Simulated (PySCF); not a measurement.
Run report: AgCl, single-point calculation

The run: single-point calculation of AgCl, multiplicity 3. Method and program: SVWN5/def2-TZVPP, UKS, core potentials def2-svp (PySCF 2.14.0).

The geometry is that of the parent species in another charge or spin state. The geometry comes from this level: PBE0-D4/def2-TZVP.

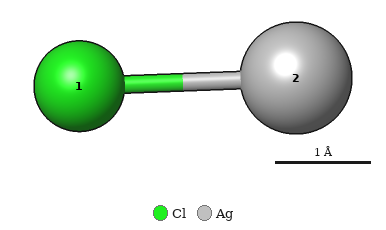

The structure (ball-and-stick view, seen at a tilt; atoms are numbered from 1 in the order of the input). Sticks mark near contacts. Bond lengths as drawn: Ag–Cl 2.29 Å.

Results in brief

| quantity | value |
| --- | --- |
| outcome | converged |
| total energy | −605.393397 hartree |
| basis functions | 98 |
| ⟨S²⟩ | 2.001 |
| dipole moment | 0.01 D |
| hardware | 1 thread of Arm Neoverse V1, 24 GiB of memory available, shared host |
| wall time | 61 s |
| peak memory | 0.34 GiB |

Further notes kept with the run: occupied level above an empty one.

Input (run.py)
```python
from pyscf import gto, dft

mol = gto.M(
    atom='Cl 0.987600 -0.377500 0.491000; Ag -0.958100 0.317400 -0.487000',
    spin=2,
    ecp={'Ag': 'def2-svp'},
    max_memory=1860,
    basis='def2-tzvpp',
    verbose=3,
)

mf = dft.UKS(mol)
mf.xc = 'svwn'
mf.grids.level = 5
mf.conv_tol = 1e-10
mf.kernel()
if not mf.converged:
    mf = mf.newton().run(mf.mo_coeff, mf.mo_occ)

e_tot = mf.e_tot
print('E(%s) = %.9f' % ('SVWN5', e_tot))
```

Run as:
```bash
OMP_NUM_THREADS=1 python run.py
```

What the program printed
```
WARN: HOMO -0.663185380382319 >= LUMO -0.672687221568622

WARN: HOMO -0.183477223881966 >= LUMO -0.306133210364036

WARN: HOMO -0.120376129524999 >= LUMO -0.230813889112437

WARN: HOMO -0.183841145805639 >= LUMO -0.274214409495476

WARN: HOMO -0.175242613888685 >= LUMO -0.286221118848264

WARN: HOMO -0.167526063112973 >= LUMO -0.282760280910692

WARN: HOMO -0.17021664922899 >= LUMO -0.287435876154014

WARN: HOMO -0.168152493118882 >= LUMO -0.286124663045525

WARN: HOMO -0.16944020052091 >= LUMO -0.287529596445681

WARN: HOMO -0.170791845756156 >= LUMO -0.288055433359448

WARN: HOMO -0.174683757330584 >= LUMO -0.290099923225961

WARN: HOMO -0.175408109462481 >= LUMO -0.290587078357381

WARN: HOMO -0.176945060627489 >= LUMO -0.286959325928154

WARN: HOMO -0.173099683082967 >= LUMO -0.289639923690187

WARN: HOMO -0.171152385776253 >= LUMO -0.289683703450937

WARN: HOMO -0.170868233582979 >= LUMO -0.289938985227499

WARN: HOMO -0.171668690743473 >= LUMO -0.290148554609357

WARN: HOMO -0.168909728287161 >= LUMO -0.28800170133632

WARN: HOMO -0.169315561391912 >= LUMO -0.288327184034354

WARN: HOMO -0.169953269205863 >= LUMO -0.288600014935817

WARN: HOMO -0.174141289053253 >= LUMO -0.289915546778809

WARN: HOMO -0.17755460550039 >= LUMO -0.285074853926122

WARN: HOMO -0.180257865507244 >= LUMO -0.282093427112873

WARN: HOMO -0.182011461889894 >= LUMO -0.280199671044042

WARN: HOMO -0.178383248066723 >= LUMO -0.285122242951839

WARN: HOMO -0.17742033157117 >= LUMO -0.285166138795991

WARN: HOMO -0.169898373180388 >= LUMO -0.288385531174485

WARN: HOMO -0.167902331492328 >= LUMO -0.286045295196325

WARN: HOMO -0.167993836985943 >= LUMO -0.286642139660333

WARN: HOMO -0.170151264598729 >= LUMO -0.288179808869785

WARN: HOMO -0.180435442950235 >= LUMO -0.28058918778844

WARN: HOMO -0.179440259911289 >= LUMO -0.282883205962009

WARN: HOMO -0.178365384842834 >= LUMO -0.283161801855114

WARN: HOMO -0.180780062949552 >= LUMO -0.280401266642476

WARN: HOMO -0.179836275203471 >= LUMO -0.281347928717124

WARN: HOMO -0.170459636859832 >= LUMO -0.288941842937182

WARN: HOMO -0.174255647666413 >= LUMO -0.288932466677943

WARN: HOMO -0.168534217150309 >= LUMO -0.28704699842849

WARN: HOMO -0.1683453212611 >= LUMO -0.286744998617284

WARN: HOMO -0.168630657628341 >= LUMO -0.287422715631508

WARN: HOMO -0.169315606240332 >= LUMO -0.286695869104085

WARN: HOMO -0.176623234017882 >= LUMO -0.286971076247936

WARN: HOMO -0.177071703055859 >= LUMO -0.286702660795169

WARN: HOMO -0.176660177075206 >= LUMO -0.287115002264252

WARN: HOMO -0.172086519007934 >= LUMO -0.289021421446158

WARN: HOMO -0.175052767991062 >= LUMO -0.290974257312624

WARN: HOMO -0.174359481882178 >= LUMO -0.28938001028619

WARN: HOMO -0.17298240468692 >= LUMO -0.290088112846798

SCF not converged.
SCF energy = -605.389446696412 after 50 cycles  <S^2> = 2.0010405  2S+1 = 3.0006936

WARN: HOMO -0.186698492660772 >= LUMO -0.270412064701704

WARN: HOMO -0.1740450752820912 > LUMO -0.291232445628981 was found in the canonicalized orbitals.

converged SCF energy = -605.393397172098  <S^2> = 2.001384  2S+1 = 3.0009225
E(SVWN5) = -605.393397172
```
